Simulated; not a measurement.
# H6N2OSi: molecular dynamics, part 2 of 2

Purpose: to follow the molecule's vibrations and see whether its bonds hold. The start is relaxed first. Runs: 100 steps of 0.5 fs at constant energy, with velocities drawn for 100 K; 100 steps of 0.25 fs at constant energy, with velocities drawn for 300 K; 40 steps of 3 fs under a Langevin thermostat at 3000 K. SMILES of the start: N[SiH](N)O.

RKS PBE/6-31G. Earlier steps stand in the parts before.

### 8 More of the same log: dynamics from the start

The log, continued, cut to the lines that bear on the results:

```text
md step    50: t =    12.50 fs  T =   125.2 K  F+E_penalty+E_count = -12991.46537672 eV  E_kin = 0.129467 eV  conserved = -12991.33590962 eV  (22 SCF iters)
[...]
md step    62: t =    15.50 fs  T =   147.4 K  F+E_penalty+E_count = -12991.48826439 eV  E_kin = 0.152379 eV  conserved = -12991.33588555 eV  (22 SCF iters)
[...]
md step    74: t =    18.50 fs  T =   216.7 K  F+E_penalty+E_count = -12991.56017785 eV  E_kin = 0.224083 eV  conserved = -12991.33609509 eV  (23 SCF iters)
[...]
md step    86: t =    21.50 fs  T =   213.1 K  F+E_penalty+E_count = -12991.55630494 eV  E_kin = 0.220392 eV  conserved = -12991.33591298 eV  (22 SCF iters)
[...]
md step    98: t =    24.50 fs  T =   194.1 K  F+E_penalty+E_count = -12991.53668047 eV  E_kin = 0.200736 eV  conserved = -12991.33594474 eV  (22 SCF iters)
[...]
Atom 0 at    -0.026939     0.018062    -0.120276 Å, force    -0.509531    -0.867611     0.583723 eV/Å
Atom 1 at     0.062355    -0.252276     1.626048 Å, force     0.236447    -0.027723    -0.606482 eV/Å
Atom 2 at    -0.603333     0.280294     2.094986 Å, force    -0.345846     0.228468     0.543693 eV/Å
Atom 3 at     1.645034     0.040075    -0.551494 Å, force     1.727782     0.282729    -0.962766 eV/Å
Atom 4 at     2.437519    -0.117465     0.085590 Å, force    -0.708473    -0.010352    -0.099480 eV/Å
Atom 5 at     1.965426     0.232026    -1.518882 Å, force    -0.389546    -0.171931     0.727995 eV/Å
Atom 6 at    -0.812560     1.506175    -0.593413 Å, force    -1.062294     0.027961    -0.532101 eV/Å
Atom 7 at    -1.746391     1.601505    -1.032257 Å, force     0.746516    -0.261429     0.412589 eV/Å
Atom 8 at    -0.333190     2.381465    -0.466849 Å, force     0.246414     0.536060     0.019370 eV/Å
Atom 9 at    -0.864404    -1.122398    -0.700014 Å, force     0.058531     0.263827    -0.086541 eV/Å
Dipole moment:    -0.120165     0.511596    -0.314375 e Å
```

It took 2.9 min on 1 thread of Arm Neoverse V2, shared host; peak memory 0.099 GiB.

### 9 Frames and traces

One step in 8; energies are changes from step 0:

| time (fs) | T (K) | potential energy change (meV/atom) | total energy change (meV/atom) |
| --- | --- | --- | --- |
| 0.0 | 300 | 0.0 | 0.00 |
| 2.0 | 245 | 5.7 | 0.03 |
| 4.0 | 234 | 6.8 | 0.01 |
| 6.0 | 181 | 12.4 | 0.02 |
| 8.0 | 154 | 15.1 | 0.02 |
| 10.0 | 149 | 15.7 | 0.01 |
| 12.0 | 115 | 19.1 | 0.03 |
| 14.0 | 156 | 14.9 | 0.01 |
| 16.0 | 147 | 15.8 | 0.03 |
| 18.0 | 205 | 9.9 | 0.01 |
| 20.0 | 211 | 9.2 | 0.02 |
| 22.0 | 222 | 8.0 | 0.02 |
| 24.0 | 212 | 9.1 | 0.01 |
| 25.0 | 178 | 12.7 | 0.03 |

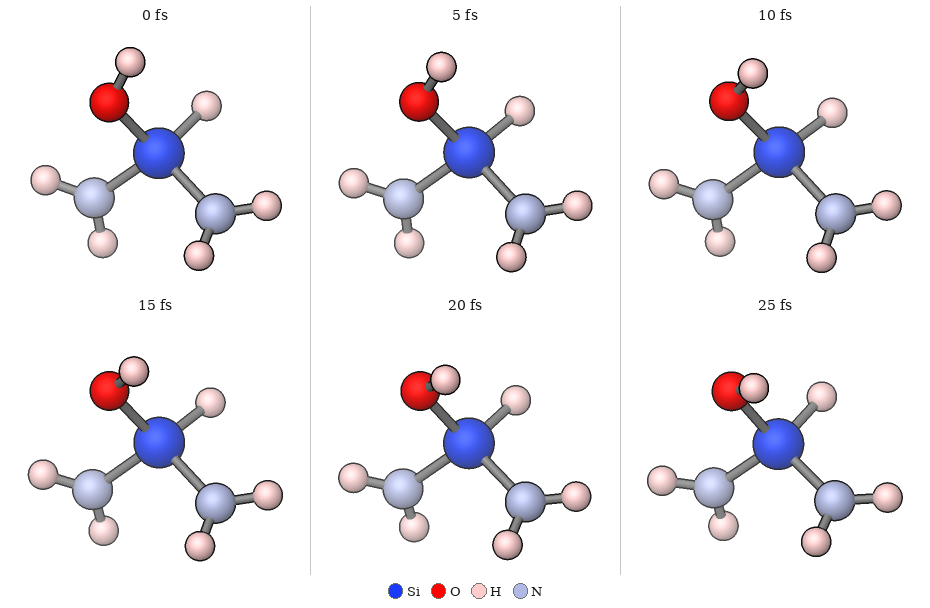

Six frames of the run, seen from a chosen angle. Sticks join atoms within a bonding distance in each frame.

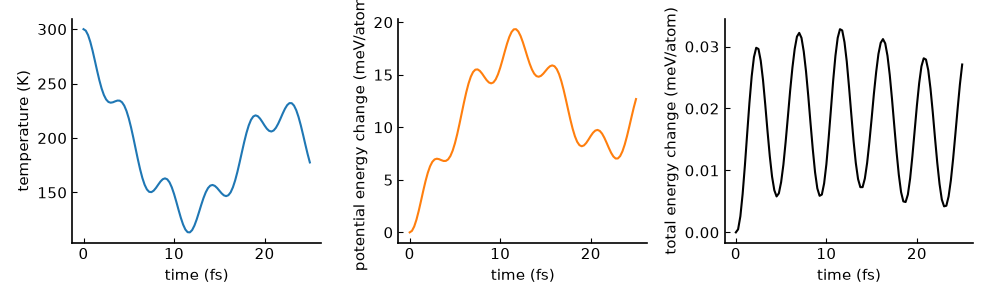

Time series of the run, each on its own scale.

### 10 Positions and forces

Extended XYZ, with forces in eV/Å:

```xyz
10
time_fs=3.0 T=232 dE=0.0701
Si   -0.057    0.016   -0.091    0.518    0.827   -0.007
O     0.107   -0.240    1.647   -0.699   -0.220    0.169
H    -0.709   -0.458    2.190    0.731    0.195   -0.593
N     1.649    0.052   -0.557   -0.762   -0.253    0.539
H     2.366   -0.320    0.036    0.281   -0.320    0.552
H     2.014    0.439   -1.401   -0.053    0.424   -0.803
N    -0.788    1.526   -0.672    0.944    0.144    0.368
H    -1.720    1.547   -1.035   -0.774   -0.018   -0.296
H    -0.358    2.455   -0.579   -0.080   -0.505    0.048
H    -0.995   -0.995   -0.698   -0.105   -0.274    0.022
10
time_fs=6.2 T=171 dE=0.1333
Si   -0.059    0.005   -0.097    0.699    1.225   -0.028
O     0.101   -0.242    1.660    0.460    0.007   -1.084
H    -0.699   -0.336    2.202   -0.472   -0.066    0.222
N     1.662    0.055   -0.565    0.500   -0.167    0.053
H     2.400   -0.294    0.067   -0.622    0.144   -0.237
H     2.058    0.420   -1.451   -0.755   -0.233    0.667
N    -0.791    1.538   -0.661   -0.951   -0.934   -0.280
H    -1.754    1.544   -1.051    0.781   -0.046    0.329
H    -0.381    2.454   -0.594    0.345    0.329    0.173
H    -1.006   -0.971   -0.766    0.016   -0.259    0.186
10
time_fs=9.5 T=159 dE=0.1455
Si   -0.059   -0.002   -0.102    0.695    1.296   -0.133
O     0.097   -0.244    1.667   -0.076   -0.066   -0.884
H    -0.717   -0.215    2.223    0.078   -0.013   -0.196
N     1.677    0.056   -0.572   -0.863   -0.355    0.726
H     2.385   -0.261    0.085   -0.044   -0.025    0.017
H     2.038    0.388   -1.456   -0.217    0.073   -0.158
N    -0.799    1.543   -0.652    0.283   -0.585    0.170
H    -1.736    1.537   -1.043   -0.144    0.029   -0.051
H    -0.377    2.470   -0.593    0.061   -0.269    0.140
H    -1.014   -0.973   -0.815    0.227   -0.084    0.370
10
time_fs=12.5 T=125 dE=0.1810
Si   -0.057   -0.004   -0.107    0.671    1.247   -0.050
O     0.093   -0.246    1.668   -0.684    0.046   -0.511
H    -0.730   -0.108    2.228    0.694   -0.127   -0.620
N     1.686    0.055   -0.573   -1.952   -0.321    0.866
H     2.367   -0.232    0.102    0.573   -0.160    0.281
H     1.997    0.363   -1.471    0.238    0.189   -0.590
N    -0.805    1.544   -0.642    0.965   -0.525    0.430
H    -1.726    1.533   -1.039   -0.662    0.103   -0.280
H    -0.365    2.467   -0.579   -0.100   -0.419    0.092
H    -1.003   -0.983   -0.828    0.257   -0.033    0.381
10
time_fs=15.5 T=147 dE=0.1581
Si   -0.053   -0.003   -0.113    0.698    1.078    0.282
O     0.086   -0.248    1.666    0.357   -0.141   -1.357
H    -0.698   -0.008    2.190   -0.410    0.108    0.256
N     1.684    0.052   -0.570   -0.751   -0.094    0.129
H     2.385   -0.212    0.133   -0.183    0.193   -0.638
H     1.972    0.348   -1.518   -0.001   -0.317    0.910
N    -0.806    1.542   -0.631   -0.773   -1.272   -0.244
H    -1.755    1.538   -1.051    0.774    0.135    0.353
H    -0.357    2.438   -0.557    0.195    0.442    0.091
H    -0.971   -0.997   -0.809    0.095   -0.133    0.220
10
time_fs=18.8 T=220 dE=0.0830
Si   -0.045    0.003   -0.117    0.621    0.738    0.609
O     0.080   -0.251    1.657   -0.190    0.111   -0.846
H    -0.688    0.108    2.164    0.116   -0.076   -0.011
N     1.675    0.049   -0.565   -0.844   -0.115    0.408
H     2.396   -0.177    0.116   -0.008    0.030   -0.213
H     1.949    0.308   -1.504    0.267   -0.024   -0.039
N    -0.811    1.531   -0.619    0.455   -0.288    0.158
H    -1.733    1.555   -1.039   -0.146    0.087   -0.043
H    -0.337    2.433   -0.525   -0.178   -0.238   -0.010
H    -0.928   -1.026   -0.769   -0.092   -0.226   -0.013
10
time_fs=22.0 T=222 dE=0.0803
Si   -0.036    0.011   -0.120    0.134    0.001    0.681
O     0.072   -0.253    1.641   -0.737    0.555   -0.170
H    -0.668    0.213    2.137    0.658   -0.444   -0.301
N     1.661    0.044   -0.558   -0.560    0.081   -0.038
H     2.409   -0.139    0.082    0.327   -0.187    0.539
H     1.950    0.265   -1.491    0.193    0.115   -0.611
N    -0.814    1.518   -0.606    0.680    0.126    0.221
H    -1.722    1.581   -1.029   -0.522   -0.034   -0.195
H    -0.331    2.412   -0.494   -0.119   -0.179   -0.031
H    -0.893   -1.075   -0.729   -0.055   -0.032   -0.095
10
time_fs=25.0 T=178 dE=0.1269
Si   -0.027    0.018   -0.120   -0.509   -0.868    0.584
O     0.062   -0.252    1.626    0.236   -0.028   -0.607
H    -0.603    0.280    2.095   -0.346    0.229    0.544
N     1.645    0.040   -0.551    1.728    0.283   -0.963
H     2.438   -0.117    0.086   -0.709   -0.010   -0.100
H     1.965    0.232   -1.519   -0.390   -0.172    0.728
N    -0.813    1.506   -0.593   -1.062    0.028   -0.532
H    -1.746    1.601   -1.032    0.747   -0.261    0.413
H    -0.333    2.381   -0.467    0.246    0.536    0.019
H    -0.864   -1.122   -0.700    0.059    0.264   -0.086
```

On run 2: The temperature starts at 300 K and averages 188 K in the second half, where it ranges from 125 to 232 K. About half is expected from a start at a minimum: kinetic energy passes into potential energy until both shares match. The total energy strays from its start by at most 0.03 meV/atom, 0.2 % of the mean kinetic energy, which is good for a step of 0.25 fs. The bonding pattern survives the run.

### 11 Run 3

40 steps of 3 fs under a Langevin thermostat at 3000 K, from the relaxed start.

input.yaml

```yaml
crystal:
  periodic: [false, false, false]
  atoms:
    - { symbol: Si, position_ang: [-0.0534, 0.029278, -0.086788] }
    - { symbol: O, position_ang: [0.109451, -0.239895, 1.634731] }
    - { symbol: H, position_ang: [-0.671249, -0.558209, 2.13804] }
    - { symbol: "N", position_ang: [1.633664, 0.048551, -0.547592] }
    - { symbol: H, position_ang: [2.34738, -0.363689, 0.044199] }
    - { symbol: H, position_ang: [1.960015, 0.483034, -1.403347] }
    - { symbol: "N", position_ang: [-0.781493, 1.515839, -0.680555] }
    - { symbol: H, position_ang: [-1.732455, 1.54824, -1.037446] }
    - { symbol: H, position_ang: [-0.339463, 2.423591, -0.560487] }
    - { symbol: H, position_ang: [-0.99255, -1.038638, -0.632555] }
basis:
  gaussian: { orbitals: "6-31G" }
hamiltonian:
  xc: pbe
md:
  timestep: 3.0
  n_steps: 40
  ensemble: nvt_langevin
  temperature: 3000.0
  initial_velocities: maxwell_boltzmann
  seed: 995539
  friction: 0.001
```

Command:

```sh
$ dft run input.yaml --threads 1 --pin off --max-ram 2048MiB --backend cpu --events-out ev --progress --plain --runs-dir out
```

Standard output, cut to the lines that bear on the results:

```text
Warning: RAYON_NUM_THREADS=1 ignored (pool sized by the plan → 1); use --threads N
[...]
[... 1 set-up line as earlier in the session ...]
[...]
726 factors; integrals over basis functions are off by at most 1.6e-4 eV
[...]
mean field -12991.64636906 eV, -477.4341980087 hartree, gradient 1.9e-5 eV, S^2 0.000000; 0 other end points of the search recorded, 0 dependent functions left out
[...]
reference -12991.64640266 eV, -477.4341992436 hartree; 21, 21 occupied and 31, 31 virtual orbitals, 726 factors
md step     0: t =     0.00 fs  T =  2700.0 K  F+E_penalty+E_count = -12991.64636906 eV  E_kin = 3.490020 eV  (25 SCF iters)
[...]
md step    10: t =    30.00 fs  T = 559396.0 K  F+E_penalty+E_count = -12964.15001375 eV  E_kin = 723.075210 eV  (133 SCF iters)
[...]
md step    20: t =    60.00 fs  T = 640361.0 K  F+E_penalty+E_count = -12956.03228755 eV  E_kin = 827.730667 eV  (1281 SCF iters)
[...]
Total energy: -12951.62305996 eV, -475.9633685280 hartree
Atom 0 at     0.568662    -2.070780    -0.282208 Å, force    -3.065739    -0.893335    -0.853405 eV/Å
Atom 1 at    -0.295343    -3.107655    -2.507464 Å, force     0.259519     1.954976     1.667532 eV/Å
Atom 2 at   -13.207478   -15.068244    27.021312 Å, force     0.000001     0.000001    -0.000020 eV/Å
Atom 3 at    -1.194909    -2.340596     0.333441 Å, force     2.480857     0.314323    -1.187467 eV/Å
Atom 4 at    53.320021    77.987227    82.348213 Å, force     0.000000     0.000001     0.000003 eV/Å
Atom 5 at    22.385915    28.109765   -23.293888 Å, force    -0.000004    -0.000011     0.000010 eV/Å
Atom 6 at    14.152125    11.890930   -15.486977 Å, force     0.000020     0.000008     0.000018 eV/Å
Atom 7 at  -240.683297  -151.402302   200.005966 Å, force     0.000001    -0.000001     0.000002 eV/Å
Atom 8 at    10.759347    46.394300    -3.822915 Å, force     0.000001    -0.000007     0.000005 eV/Å
Atom 9 at    -0.745773    -0.522965    -2.700101 Å, force     0.325344    -1.375955     0.373322 eV/Å
Dipole moment:    -1.997576     0.084319     4.089127 e Å
```

Run time: 8.9 min. Hardware: 1 thread of Arm Neoverse V2, shared host; peak memory 0.099 GiB.

### 12 The trajectory

The trajectory, every 3 steps (energies from step 0):

| time (fs) | T (K) | potential energy change (meV/atom) |
| --- | --- | --- |
| 0.0 | 2700 | 0.0 |
| 9.0 | 8026 | 1264.5 |
| 18.0 | 138284 | 3165.4 |
| 27.0 | 562203 | 2602.6 |
| 36.0 | 552010 | 2904.9 |
| 45.0 | 658113 | 3354.9 |
| 54.0 | 647514 | 3613.7 |
| 63.0 | 636256 | 3545.1 |
| 72.0 | 624510 | 3360.7 |
| 81.0 | 614915 | 3626.0 |
| 90.0 | 603624 | 3357.5 |
| 99.0 | 592028 | 3811.4 |
| 108.0 | 580000 | 4004.0 |
| 117.0 | 567519 | 4031.2 |
| 120.0 | 563559 | 4002.3 |

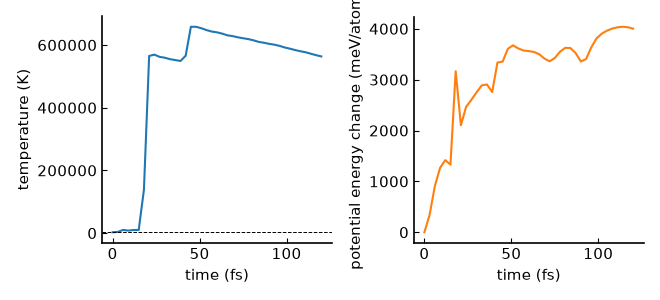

Time series of the run, each on its own scale. The dashed line is the set temperature.

Bonds that form or break, judged by distance (formed within 1.15 times the sum of covalent radii and held on average over 12 fs, broken when stretched by half; pairs already stretched at the start don't count as bonds):

| time (fs) | bond | event |
| --- | --- | --- |
| 6.0 | N7–H9 | breaks |
| 12.0 | N4–H5 | breaks |
| 12.0 | N7–H8 | breaks |
| 24.0 | N4–H6 | breaks |
| 27.0 | Si1–N7 | breaks |
| 48.0 | O2–H3 | breaks |
| 69.0 | Si1–H10 | breaks |

On run 3: The temperature runs away to 658113 K: the integration has become unstable, and nothing after that is physical.

### 13 Results

The summary covers parts 1 to 2.

| quantity | value |
| --- | --- |
| relaxation of the start | 13 moves, 0.682 eV lower |
| run 1: length | 100 steps of 0.5 fs |
| run 1: temperature, first and last step | 100 and 54 K |
| run 1: temperature, second half | mean 42 K, from 16 to 70 K |
| run 1: potential energy, second half | +6 meV/atom from this run's first step |
| run 1: largest change of the total energy | 0.07 meV/atom |
| run 1: bonds formed or broken | 0 |
| run 2: length | 100 steps of 0.25 fs |
| run 2: temperature, first and last step | 300 and 178 K |
| run 2: temperature, second half | mean 188 K, from 125 to 232 K |
| run 2: potential energy, second half | +12 meV/atom from this run's first step |
| run 2: largest change of the total energy | 0.03 meV/atom |
| run 2: bonds formed or broken | 0 |
| run 3: length | 40 steps of 3 fs |
| run 3: temperature, first and last step | 2700 and 563559 K |
| run 3: temperature, second half | mean 602781 K, from 563559 to 640361 K |
| run 3: potential energy, second half | +3682 meV/atom from this run's first step |
| run 3: bonds formed or broken | 7 |

**Reading.** Mean temperatures of the second halves: 42 K, 188 K, none that means anything (unstable run). Bonds changed in run 3 (an artefact of the unstable or too long step). 120 fs on 10 atoms is far too short and small for converged averages. The nuclei move classically, without zero-point motion, which matters most for hydrogen. In so small a basis the energies are only a sketch.
